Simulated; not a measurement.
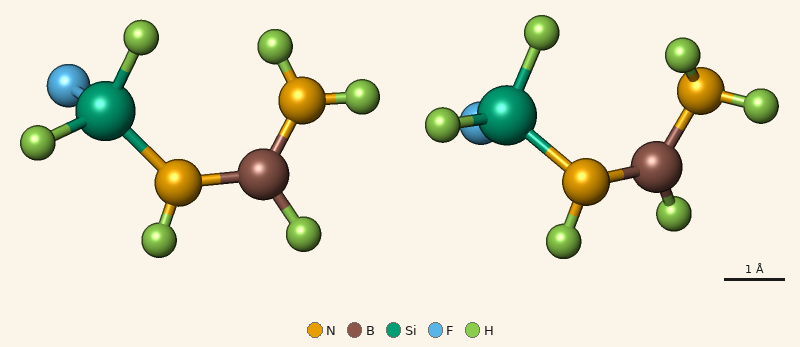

Two geometries of BSiN₂H₆F, drawn at one scale. One is the start of a relaxation, the other its converged end. A ball-and-stick model, seen from a free direction.

Level of theory: RKS PBE-D4/def2-SVP. Set-up: no spin polarisation; force threshold 0.015 eV/Å; at most 40 steps.

### Which geometry has the lower energy?

The left one is the relaxed one. The run was meant to prepare an end point of a later path (torsion) calculation, from a guessed geometry; whether the relaxed structure still is that end point isn't judged here. The largest move after the best rigid fit is that of an H atom, 1.11 Å. By element the largest moves are H 1.11 Å, F 0.69 Å, N 0.51 Å, B 0.29 Å, Si 0.08 Å. Some distances before and after: H–Si 1.401 → 1.499 Å, B–H 1.137 → 1.220 Å, B–N 1.489 → 1.410 Å, H–N 1.085 → 1.018 Å. Bond angles that change, for instance: B–N–Si 111.3° → 130.0°, B–N–H 106.7° → 121.4°, B–N–H 114.5° → 125.3°. After 12 geometry steps the energy has fallen by 27.5 kcal/mol. The largest force component goes from 3 to 0.014 eV/Å. The run took 31 s on 2 threads of Arm Neoverse V1, on a shared host, peak memory 0.15 GiB.
